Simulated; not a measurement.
**CH$_{4}$BCl: molecular dynamics (part 1 of 5)**

The run: molecular dynamics of CH$_{4}$BCl. Method and program: RKS PBE/cc-pVDZ.

It belongs to a series of runs on one base structure; here: dynamics from the start. Figures and captions count atoms from 1; the log counts them from 0 in places.

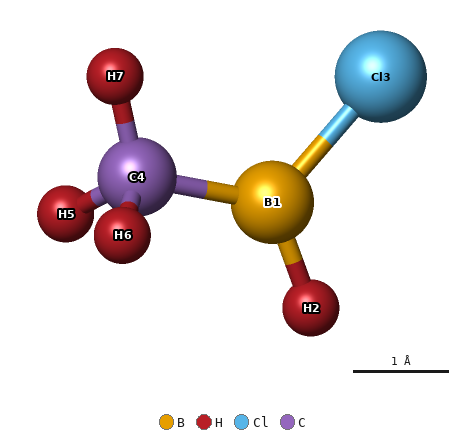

*The structure as given in the input (ball-and-stick view, seen at a tilt; atoms are numbered from 1 in the order of the input).*

Bond lengths as drawn: B–C 1.56 Å, B–Cl 1.77 Å, B–H 1.21 Å and C–H 1.11 Å.

## Input
```yaml
crystal:
  periodic: [false, false, false]
  atoms:
    - { symbol: B, position_ang: [-0.006619, 9.8e-05, -0.0308] }
    - { symbol: H, position_ang: [0.039544, -0.01251, 1.182112] }
    - { symbol: Cl, position_ang: [1.564363, 0.005276, -0.853573] }
    - { symbol: C, position_ang: [-1.344292, 0.006656, -0.828185] }
    - { symbol: H, position_ang: [-1.928579, -0.900381, -0.548412] }
    - { symbol: H, position_ang: [-1.976558, 0.85777, -0.487682] }
    - { symbol: H, position_ang: [-1.242158, 0.043092, -1.92916] }
basis:
  gaussian: { orbitals: cc-pVDZ }
hamiltonian:
  xc: pbe
md:
  timestep: 1.0
  n_steps: 166
  ensemble: nvt_langevin
  temperature: 200.0
  initial_velocities: maxwell_boltzmann
  seed: 496752
  friction: 0.05
```

Hardware: 1 thread of Arm Neoverse V1, 24 GiB of memory available, shared host.

Launch command:
```bash
dft run input.yaml --threads 1 --pin off --max-ram 2048MiB --backend cpu --events-out ev --progress --plain --runs-dir out
```

## Log
```
Engine: dft, aarch64-unknown-linux-gnu
Functional definition: PBE
  parameter kappa = 0.804
  parameter beta = 0.06672455060314922
  exchange = pbe_x(kappa = kappa, mu = beta*pi^2/3)
  correlation = pbe_c(beta = beta)
830 factors; their error is unknown
mean field evaluation 1: about -14287.8472 eV, gradient 5.1e1 eV
mean field evaluation 2: about -14279.3618 eV, gradient 7.1e1 eV
mean field evaluation 4: about -14294.3475 eV, gradient 4.6e0 eV
mean field evaluation 8: about -14294.4088 eV, gradient 2.8e-2 eV
mean field evaluation 16: about -14294.3650 eV, gradient 4.1e-5 eV
mean field -14294.36501301 eV, -525.3082251595 hartree, gradient 4.1e-5 eV, S^2 0.000000; 0 other end points of the search recorded, 0 dependent functions left out
the calculation of the forces begins
reference -14294.36504151 eV, -525.3082262067 hartree; 16, 16 occupied and 50, 50 virtual orbitals, 830 factors
md step     0: t =     0.00 fs  T =   171.4 K  F+E_penalty+E_count = -14294.36501301 eV  E_kin = 0.155112 eV  (24 SCF iters)
these checks for a lower state are left out or cut short: starts, cluster_reference, orbital_swaps, neighbouring_geometries, increment
830 factors; their error is unknown
mean field -14294.34051843 eV, -525.3073250003 hartree, gradient 5.5e-6 eV, S^2 0.000000; 0 other end points of the search recorded, 0 dependent functions left out
the calculation of the forces begins
reference -14294.34054697 eV, -525.3073260490 hartree; 16, 16 occupied and 50, 50 virtual orbitals, 830 factors
md step     1: t =     1.00 fs  T =   189.7 K  F+E_penalty+E_count = -14294.34051843 eV  E_kin = 0.171674 eV  (29 SCF iters)
[... from here on the SCF iterations and repeated set-up lines of each step are left out, up to the last step ...]
md step     2: t =     2.00 fs  T =   145.7 K  F+E_penalty+E_count = -14294.29916845 eV  E_kin = 0.131871 eV  (28 SCF iters)
md step     3: t =     3.00 fs  T =   132.6 K  F+E_penalty+E_count = -14294.29384489 eV  E_kin = 0.119990 eV  (30 SCF iters)
md step     4: t =     4.00 fs  T =   168.5 K  F+E_penalty+E_count = -14294.31415693 eV  E_kin = 0.152497 eV  (28 SCF iters)
md step     5: t =     5.00 fs  T =   127.5 K  F+E_penalty+E_count = -14294.31536561 eV  E_kin = 0.115356 eV  (29 SCF iters)
md step     6: t =     6.00 fs  T =   140.4 K  F+E_penalty+E_count = -14294.29192169 eV  E_kin = 0.127040 eV  (28 SCF iters)
md step     7: t =     7.00 fs  T =   111.2 K  F+E_penalty+E_count = -14294.26341974 eV  E_kin = 0.100596 eV  (29 SCF iters)
md step     8: t =     8.00 fs  T =    98.8 K  F+E_penalty+E_count = -14294.25076870 eV  E_kin = 0.089410 eV  (29 SCF iters)
md step     9: t =     9.00 fs  T =   121.1 K  F+E_penalty+E_count = -14294.26030649 eV  E_kin = 0.109571 eV  (28 SCF iters)
md step    10: t =    10.00 fs  T =   156.8 K  F+E_penalty+E_count = -14294.28008996 eV  E_kin = 0.141907 eV  (28 SCF iters)
md step    11: t =    11.00 fs  T =   175.8 K  F+E_penalty+E_count = -14294.29498428 eV  E_kin = 0.159074 eV  (29 SCF iters)
md step    12: t =    12.00 fs  T =   178.2 K  F+E_penalty+E_count = -14294.30286407 eV  E_kin = 0.161254 eV  (29 SCF iters)
md step    13: t =    13.00 fs  T =   169.4 K  F+E_penalty+E_count = -14294.30694492 eV  E_kin = 0.153294 eV  (28 SCF iters)
md step    14: t =    14.00 fs  T =   200.8 K  F+E_penalty+E_count = -14294.30643583 eV  E_kin = 0.181656 eV  (29 SCF iters)
md step    15: t =    15.00 fs  T =   164.0 K  F+E_penalty+E_count = -14294.29523714 eV  E_kin = 0.148423 eV  (29 SCF iters)
md step    16: t =    16.00 fs  T =   149.0 K  F+E_penalty+E_count = -14294.28151906 eV  E_kin = 0.134862 eV  (26 SCF iters)
md step    17: t =    17.00 fs  T =   156.2 K  F+E_penalty+E_count = -14294.28802627 eV  E_kin = 0.141370 eV  (29 SCF iters)
md step    18: t =    18.00 fs  T =   169.9 K  F+E_penalty+E_count = -14294.31058784 eV  E_kin = 0.153766 eV  (29 SCF iters)
md step    19: t =    19.00 fs  T =   211.8 K  F+E_penalty+E_count = -14294.31465199 eV  E_kin = 0.191630 eV  (29 SCF iters)
md step    20: t =    20.00 fs  T =   163.3 K  F+E_penalty+E_count = -14294.29796329 eV  E_kin = 0.147781 eV  (29 SCF iters)
md step    21: t =    21.00 fs  T =   137.0 K  F+E_penalty+E_count = -14294.28682623 eV  E_kin = 0.123970 eV  (28 SCF iters)
md step    22: t =    22.00 fs  T =   136.9 K  F+E_penalty+E_count = -14294.29735203 eV  E_kin = 0.123905 eV  (29 SCF iters)
md step    23: t =    23.00 fs  T =   164.1 K  F+E_penalty+E_count = -14294.30992564 eV  E_kin = 0.148525 eV  (28 SCF iters)
md step    24: t =    24.00 fs  T =   178.5 K  F+E_penalty+E_count = -14294.30320136 eV  E_kin = 0.161479 eV  (28 SCF iters)
md step    25: t =    25.00 fs  T =   130.8 K  F+E_penalty+E_count = -14294.27606255 eV  E_kin = 0.118347 eV  (29 SCF iters)
md step    26: t =    26.00 fs  T =    96.7 K  F+E_penalty+E_count = -14294.25281285 eV  E_kin = 0.087497 eV  (28 SCF iters)
md step    27: t =    27.00 fs  T =   117.4 K  F+E_penalty+E_count = -14294.25568288 eV  E_kin = 0.106263 eV  (28 SCF iters)
md step    28: t =    28.00 fs  T =   142.3 K  F+E_penalty+E_count = -14294.26807648 eV  E_kin = 0.128796 eV  (29 SCF iters)
md step    29: t =    29.00 fs  T =   123.7 K  F+E_penalty+E_count = -14294.26642597 eV  E_kin = 0.111923 eV  (29 SCF iters)
md step    30: t =    30.00 fs  T =   119.2 K  F+E_penalty+E_count = -14294.25265856 eV  E_kin = 0.107883 eV  (29 SCF iters)
md step    31: t =    31.00 fs  T =   103.9 K  F+E_penalty+E_count = -14294.23774234 eV  E_kin = 0.094040 eV  (29 SCF iters)
md step    32: t =    32.00 fs  T =   141.0 K  F+E_penalty+E_count = -14294.23842282 eV  E_kin = 0.127550 eV  (28 SCF iters)
md step    33: t =    33.00 fs  T =   148.3 K  F+E_penalty+E_count = -14294.25083386 eV  E_kin = 0.134203 eV  (29 SCF iters)
md step    34: t =    34.00 fs  T =   168.6 K  F+E_penalty+E_count = -14294.27130223 eV  E_kin = 0.152529 eV  (28 SCF iters)
md step    35: t =    35.00 fs  T =   168.3 K  F+E_penalty+E_count = -14294.29263565 eV  E_kin = 0.152293 eV  (25 SCF iters)
md step    36: t =    36.00 fs  T =   158.9 K  F+E_penalty+E_count = -14294.29246695 eV  E_kin = 0.143803 eV  (28 SCF iters)
md step    37: t =    37.00 fs  T =   134.3 K  F+E_penalty+E_count = -14294.28333841 eV  E_kin = 0.121489 eV  (28 SCF iters)
md step    38: t =    38.00 fs  T =   143.8 K  F+E_penalty+E_count = -14294.27652789 eV  E_kin = 0.130140 eV  (29 SCF iters)
md step    39: t =    39.00 fs  T =   198.6 K  F+E_penalty+E_count = -14294.28585461 eV  E_kin = 0.179704 eV  (29 SCF iters)
md step    40: t =    40.00 fs  T =   238.3 K  F+E_penalty+E_count = -14294.30334735 eV  E_kin = 0.215576 eV  (29 SCF iters)
md step    41: t =    41.00 fs  T =   199.6 K  F+E_penalty+E_count = -14294.30324693 eV  E_kin = 0.180601 eV  (29 SCF iters)
md step    42: t =    42.00 fs  T =   162.7 K  F+E_penalty+E_count = -14294.29294927 eV  E_kin = 0.147170 eV  (29 SCF iters)
md step    43: t =    43.00 fs  T =   146.6 K  F+E_penalty+E_count = -14294.28428957 eV  E_kin = 0.132649 eV  (29 SCF iters)
md step    44: t =    44.00 fs  T =   123.0 K  F+E_penalty+E_count = -14294.28453891 eV  E_kin = 0.111291 eV  (29 SCF iters)
md step    45: t =    45.00 fs  T =   124.7 K  F+E_penalty+E_count = -14294.28510676 eV  E_kin = 0.112806 eV  (29 SCF iters)
md step    46: t =    46.00 fs  T =   160.1 K  F+E_penalty+E_count = -14294.28436825 eV  E_kin = 0.144858 eV  (29 SCF iters)
md step    47: t =    47.00 fs  T =   194.0 K  F+E_penalty+E_count = -14294.28804079 eV  E_kin = 0.175547 eV  (29 SCF iters)
md step    48: t =    48.00 fs  T =   169.7 K  F+E_penalty+E_count = -14294.28862763 eV  E_kin = 0.153512 eV  (29 SCF iters)
md step    49: t =    49.00 fs  T =   195.9 K  F+E_penalty+E_count = -14294.27895647 eV  E_kin = 0.177227 eV  (29 SCF iters)
md step    50: t =    50.00 fs  T =   190.8 K  F+E_penalty+E_count = -14294.25595711 eV  E_kin = 0.172662 eV  (29 SCF iters)
md step    51: t =    51.00 fs  T =   164.1 K  F+E_penalty+E_count = -14294.23428611 eV  E_kin = 0.148494 eV  (29 SCF iters)
md step    52: t =    52.00 fs  T =   238.4 K  F+E_penalty+E_count = -14294.23102290 eV  E_kin = 0.215688 eV  (29 SCF iters)
md step    53: t =    53.00 fs  T =   220.7 K  F+E_penalty+E_count = -14294.24360938 eV  E_kin = 0.199729 eV  (26 SCF iters)
md step    54: t =    54.00 fs  T =   226.7 K  F+E_penalty+E_count = -14294.25374679 eV  E_kin = 0.205106 eV  (29 SCF iters)
md step    55: t =    55.00 fs  T =   204.3 K  F+E_penalty+E_count = -14294.25445597 eV  E_kin = 0.184893 eV  (28 SCF iters)
md step    56: t =    56.00 fs  T =   163.8 K  F+E_penalty+E_count = -14294.24753827 eV  E_kin = 0.148167 eV  (29 SCF iters)
md step    57: t =    57.00 fs  T =   221.8 K  F+E_penalty+E_count = -14294.24383573 eV  E_kin = 0.200695 eV  (29 SCF iters)
md step    58: t =    58.00 fs  T =   211.1 K  F+E_penalty+E_count = -14294.26648257 eV  E_kin = 0.190993 eV  (29 SCF iters)
md step    59: t =    59.00 fs  T =   227.8 K  F+E_penalty+E_count = -14294.29705054 eV  E_kin = 0.206107 eV  (29 SCF iters)
md step    60: t =    60.00 fs  T =   218.8 K  F+E_penalty+E_count = -14294.30410420 eV  E_kin = 0.197961 eV  (29 SCF iters)
md step    61: t =    61.00 fs  T =   234.3 K  F+E_penalty+E_count = -14294.28443077 eV  E_kin = 0.211976 eV  (29 SCF iters)
md step    62: t =    62.00 fs  T =   176.3 K  F+E_penalty+E_count = -14294.26277918 eV  E_kin = 0.159523 eV  (29 SCF iters)
md step    63: t =    63.00 fs  T =   182.4 K  F+E_penalty+E_count = -14294.26444461 eV  E_kin = 0.165043 eV  (29 SCF iters)
md step    64: t =    64.00 fs  T =   215.6 K  F+E_penalty+E_count = -14294.27785892 eV  E_kin = 0.195042 eV  (28 SCF iters)
md step    65: t =    65.00 fs  T =   196.6 K  F+E_penalty+E_count = -14294.26480131 eV  E_kin = 0.177907 eV  (29 SCF iters)
md step    66: t =    66.00 fs  T =   162.1 K  F+E_penalty+E_count = -14294.23182801 eV  E_kin = 0.146653 eV  (29 SCF iters)
md step    67: t =    67.00 fs  T =   164.2 K  F+E_penalty+E_count = -14294.21074843 eV  E_kin = 0.148533 eV  (29 SCF iters)
md step    68: t =    68.00 fs  T =   135.9 K  F+E_penalty+E_count = -14294.20062642 eV  E_kin = 0.123002 eV  (29 SCF iters)
md step    69: t =    69.00 fs  T =   143.9 K  F+E_penalty+E_count = -14294.20625950 eV  E_kin = 0.130168 eV  (29 SCF iters)
md step    70: t =    70.00 fs  T =   142.4 K  F+E_penalty+E_count = -14294.22545797 eV  E_kin = 0.128840 eV  (29 SCF iters)
md step    71: t =    71.00 fs  T =   174.6 K  F+E_penalty+E_count = -14294.23789462 eV  E_kin = 0.157982 eV  (27 SCF iters)
md step    72: t =    72.00 fs  T =   133.1 K  F+E_penalty+E_count = -14294.24170578 eV  E_kin = 0.120460 eV  (29 SCF iters)
md step    73: t =    73.00 fs  T =   125.3 K  F+E_penalty+E_count = -14294.25821493 eV  E_kin = 0.113345 eV  (29 SCF iters)
md step    74: t =    74.00 fs  T =   193.1 K  F+E_penalty+E_count = -14294.28596121 eV  E_kin = 0.174746 eV  (29 SCF iters)
md step    75: t =    75.00 fs  T =   255.3 K  F+E_penalty+E_count = -14294.30618473 eV  E_kin = 0.231009 eV  (29 SCF iters)
md step    76: t =    76.00 fs  T =   253.0 K  F+E_penalty+E_count = -14294.31434641 eV  E_kin = 0.228891 eV  (29 SCF iters)
md step    77: t =    77.00 fs  T =   227.4 K  F+E_penalty+E_count = -14294.30675015 eV  E_kin = 0.205794 eV  (29 SCF iters)
md step    78: t =    78.00 fs  T =   225.0 K  F+E_penalty+E_count = -14294.28039431 eV  E_kin = 0.203581 eV  (29 SCF iters)
md step    79: t =    79.00 fs  T =   169.1 K  F+E_penalty+E_count = -14294.24656530 eV  E_kin = 0.153009 eV  (29 SCF iters)
md step    80: t =    80.00 fs  T =   215.0 K  F+E_penalty+E_count = -14294.22878892 eV  E_kin = 0.194546 eV  (29 SCF iters)
md step    81: t =    81.00 fs  T =   239.5 K  F+E_penalty+E_count = -14294.23317216 eV  E_kin = 0.216663 eV  (29 SCF iters)
md step    82: t =    82.00 fs  T =   281.6 K  F+E_penalty+E_count = -14294.23540203 eV  E_kin = 0.254755 eV  (29 SCF iters)
md step    83: t =    83.00 fs  T =   276.1 K  F+E_penalty+E_count = -14294.21158899 eV  E_kin = 0.249783 eV  (29 SCF iters)
md step    84: t =    84.00 fs  T =   189.2 K  F+E_penalty+E_count = -14294.16815664 eV  E_kin = 0.171162 eV  (29 SCF iters)
md step    85: t =    85.00 fs  T =   206.1 K  F+E_penalty+E_count = -14294.14719417 eV  E_kin = 0.186496 eV  (29 SCF iters)
md step    86: t =    86.00 fs  T =   240.9 K  F+E_penalty+E_count = -14294.16747913 eV  E_kin = 0.217971 eV  (29 SCF iters)
md step    87: t =    87.00 fs  T =   267.0 K  F+E_penalty+E_count = -14294.21691209 eV  E_kin = 0.241551 eV  (29 SCF iters)
md step    88: t =    88.00 fs  T =   298.1 K  F+E_penalty+E_count = -14294.26471666 eV  E_kin = 0.269715 eV  (29 SCF iters)
md step    89: t =    89.00 fs  T =   303.1 K  F+E_penalty+E_count = -14294.28075611 eV  E_kin = 0.274206 eV  (29 SCF iters)
md step    90: t =    90.00 fs  T =   242.2 K  F+E_penalty+E_count = -14294.25456153 eV  E_kin = 0.219115 eV  (27 SCF iters)
md step    91: t =    91.00 fs  T =   202.5 K  F+E_penalty+E_count = -14294.23230630 eV  E_kin = 0.183202 eV  (29 SCF iters)
md step    92: t =    92.00 fs  T =   188.3 K  F+E_penalty+E_count = -14294.25422665 eV  E_kin = 0.170380 eV  (29 SCF iters)
md step    93: t =    93.00 fs  T =   251.5 K  F+E_penalty+E_count = -14294.29712428 eV  E_kin = 0.227585 eV  (29 SCF iters)
md step    94: t =    94.00 fs  T =   296.1 K  F+E_penalty+E_count = -14294.31393361 eV  E_kin = 0.267886 eV  (29 SCF iters)
md step    95: t =    95.00 fs  T =   233.4 K  F+E_penalty+E_count = -14294.29016000 eV  E_kin = 0.211229 eV  (29 SCF iters)
md step    96: t =    96.00 fs  T =   160.0 K  F+E_penalty+E_count = -14294.26246179 eV  E_kin = 0.144739 eV  (29 SCF iters)
md step    97: t =    97.00 fs  T =   126.9 K  F+E_penalty+E_count = -14294.25812450 eV  E_kin = 0.114845 eV  (29 SCF iters)
md step    98: t =    98.00 fs  T =   136.2 K  F+E_penalty+E_count = -14294.27837930 eV  E_kin = 0.123236 eV  (29 SCF iters)
md step    99: t =    99.00 fs  T =   191.3 K  F+E_penalty+E_count = -14294.30081748 eV  E_kin = 0.173051 eV  (29 SCF iters)
md step   100: t =   100.00 fs  T =   200.2 K  F+E_penalty+E_count = -14294.29795964 eV  E_kin = 0.181178 eV  (29 SCF iters)
md step   101: t =   101.00 fs  T =   161.7 K  F+E_penalty+E_count = -14294.27003128 eV  E_kin = 0.146272 eV  (29 SCF iters)
md step   102: t =   102.00 fs  T =   170.5 K  F+E_penalty+E_count = -14294.25059738 eV  E_kin = 0.154245 eV  (28 SCF iters)
md step   103: t =   103.00 fs  T =   150.0 K  F+E_penalty+E_count = -14294.25236573 eV  E_kin = 0.135702 eV  (29 SCF iters)
md step   104: t =   104.00 fs  T =   181.9 K  F+E_penalty+E_count = -14294.26360935 eV  E_kin = 0.164542 eV  (29 SCF iters)
md step   105: t =   105.00 fs  T =   156.7 K  F+E_penalty+E_count = -14294.27315030 eV  E_kin = 0.141764 eV  (29 SCF iters)
md step   106: t =   106.00 fs  T =   179.8 K  F+E_penalty+E_count = -14294.27666508 eV  E_kin = 0.162727 eV  (29 SCF iters)
md step   107: t =   107.00 fs  T =   137.1 K  F+E_penalty+E_count = -14294.26445014 eV  E_kin = 0.124067 eV  (29 SCF iters)
md step   108: t =   108.00 fs  T =   129.5 K  F+E_penalty+E_count = -14294.24980034 eV  E_kin = 0.117168 eV  (29 SCF iters)
md step   109: t =   109.00 fs  T =   131.5 K  F+E_penalty+E_count = -14294.24466069 eV  E_kin = 0.119023 eV  (25 SCF iters)
md step   110: t =   110.00 fs  T =   144.7 K  F+E_penalty+E_count = -14294.25117019 eV  E_kin = 0.130966 eV  (29 SCF iters)
md step   111: t =   111.00 fs  T =   138.1 K  F+E_penalty+E_count = -14294.26113858 eV  E_kin = 0.124983 eV  (29 SCF iters)
md step   112: t =   112.00 fs  T =   129.0 K  F+E_penalty+E_count = -14294.25788268 eV  E_kin = 0.116712 eV  (29 SCF iters)
md step   113: t =   113.00 fs  T =   116.4 K  F+E_penalty+E_count = -14294.24078206 eV  E_kin = 0.105301 eV  (29 SCF iters)
md step   114: t =   114.00 fs  T =   136.1 K  F+E_penalty+E_count = -14294.22296935 eV  E_kin = 0.123129 eV  (29 SCF iters)
md step   115: t =   115.00 fs  T =   130.8 K  F+E_penalty+E_count = -14294.21763011 eV  E_kin = 0.118307 eV  (29 SCF iters)
md step   116: t =   116.00 fs  T =   115.0 K  F+E_penalty+E_count = -14294.23023695 eV  E_kin = 0.104044 eV  (28 SCF iters)
md step   117: t =   117.00 fs  T =   184.1 K  F+E_penalty+E_count = -14294.25222884 eV  E_kin = 0.166605 eV  (29 SCF iters)
md step   118: t =   118.00 fs  T =   183.6 K  F+E_penalty+E_count = -14294.26218158 eV  E_kin = 0.166113 eV  (29 SCF iters)
md step   119: t =   119.00 fs  T =   149.6 K  F+E_penalty+E_count = -14294.26451708 eV  E_kin = 0.135369 eV  (29 SCF iters)
md step   120: t =   120.00 fs  T =   135.8 K  F+E_penalty+E_count = -14294.26523849 eV  E_kin = 0.122883 eV  (29 SCF iters)
md step   121: t =   121.00 fs  T =   175.4 K  F+E_penalty+E_count = -14294.26397026 eV  E_kin = 0.158735 eV  (29 SCF iters)
md step   122: t =   122.00 fs  T =   169.1 K  F+E_penalty+E_count = -14294.25345204 eV  E_kin = 0.153050 eV  (29 SCF iters)
md step   123: t =   123.00 fs  T =   185.1 K  F+E_penalty+E_count = -14294.23934554 eV  E_kin = 0.167499 eV  (29 SCF iters)
md step   124: t =   124.00 fs  T =   188.5 K  F+E_penalty+E_count = -14294.23416201 eV  E_kin = 0.170530 eV  (29 SCF iters)
md step   125: t =   125.00 fs  T =   197.8 K  F+E_penalty+E_count = -14294.23416163 eV  E_kin = 0.178974 eV  (29 SCF iters)
md step   126: t =   126.00 fs  T =   210.7 K  F+E_penalty+E_count = -14294.22434129 eV  E_kin = 0.190664 eV  (29 SCF iters)
md step   127: t =   127.00 fs  T =   152.7 K  F+E_penalty+E_count = -14294.19872254 eV  E_kin = 0.138190 eV  (27 SCF iters)
md step   128: t =   128.00 fs  T =   153.7 K  F+E_penalty+E_count = -14294.17309952 eV  E_kin = 0.139051 eV  (29 SCF iters)
md step   129: t =   129.00 fs  T =   135.7 K  F+E_penalty+E_count = -14294.17110515 eV  E_kin = 0.122819 eV  (28 SCF iters)
md step   130: t =   130.00 fs  T =   177.9 K  F+E_penalty+E_count = -14294.19456830 eV  E_kin = 0.160961 eV  (29 SCF iters)
md step   131: t =   131.00 fs  T =   186.5 K  F+E_penalty+E_count = -14294.22410178 eV  E_kin = 0.168732 eV  (29 SCF iters)
md step   132: t =   132.00 fs  T =   212.7 K  F+E_penalty+E_count = -14294.25301762 eV  E_kin = 0.192449 eV  (29 SCF iters)
md step   133: t =   133.00 fs  T =   234.1 K  F+E_penalty+E_count = -14294.27272606 eV  E_kin = 0.211847 eV  (29 SCF iters)
md step   134: t =   134.00 fs  T =   253.4 K  F+E_penalty+E_count = -14294.27547693 eV  E_kin = 0.229296 eV  (29 SCF iters)
md step   135: t =   135.00 fs  T =   205.8 K  F+E_penalty+E_count = -14294.26929479 eV  E_kin = 0.186212 eV  (30 SCF iters)
md step   136: t =   136.00 fs  T =   222.5 K  F+E_penalty+E_count = -14294.25243102 eV  E_kin = 0.201336 eV  (30 SCF iters)
md step   137: t =   137.00 fs  T =   210.2 K  F+E_penalty+E_count = -14294.22102311 eV  E_kin = 0.190157 eV  (30 SCF iters)
md step   138: t =   138.00 fs  T =   207.0 K  F+E_penalty+E_count = -14294.19737047 eV  E_kin = 0.187336 eV  (30 SCF iters)
md step   139: t =   139.00 fs  T =   203.6 K  F+E_penalty+E_count = -14294.19472462 eV  E_kin = 0.184236 eV  (29 SCF iters)
md step   140: t =   140.00 fs  T =   246.4 K  F+E_penalty+E_count = -14294.21290852 eV  E_kin = 0.222949 eV  (29 SCF iters)
md step   141: t =   141.00 fs  T =   283.1 K  F+E_penalty+E_count = -14294.23100202 eV  E_kin = 0.256132 eV  (29 SCF iters)
md step   142: t =   142.00 fs  T =   260.6 K  F+E_penalty+E_count = -14294.22058741 eV  E_kin = 0.235826 eV  (29 SCF iters)
md step   143: t =   143.00 fs  T =   187.4 K  F+E_penalty+E_count = -14294.18479905 eV  E_kin = 0.169584 eV  (29 SCF iters)
md step   144: t =   144.00 fs  T =   124.1 K  F+E_penalty+E_count = -14294.16195019 eV  E_kin = 0.112284 eV  (30 SCF iters)
md step   145: t =   145.00 fs  T =   112.7 K  F+E_penalty+E_count = -14294.17395317 eV  E_kin = 0.101931 eV  (29 SCF iters)
md step   146: t =   146.00 fs  T =   139.6 K  F+E_penalty+E_count = -14294.19846722 eV  E_kin = 0.126313 eV  (27 SCF iters)
md step   147: t =   147.00 fs  T =   208.9 K  F+E_penalty+E_count = -14294.21212970 eV  E_kin = 0.189024 eV  (29 SCF iters)
md step   148: t =   148.00 fs  T =   221.0 K  F+E_penalty+E_count = -14294.20040096 eV  E_kin = 0.199950 eV  (29 SCF iters)
md step   149: t =   149.00 fs  T =   213.0 K  F+E_penalty+E_count = -14294.17377061 eV  E_kin = 0.192712 eV  (29 SCF iters)
md step   150: t =   150.00 fs  T =   160.1 K  F+E_penalty+E_count = -14294.15161450 eV  E_kin = 0.144896 eV  (29 SCF iters)
md step   151: t =   151.00 fs  T =   189.9 K  F+E_penalty+E_count = -14294.14049530 eV  E_kin = 0.171847 eV  (29 SCF iters)
```

Run time: the PBE/cc-pVDZ dynamics run behind this (7 atoms in its input) took 4.1 min on one thread of Arm Neoverse V1. The machine was shared, and the program was a development build.
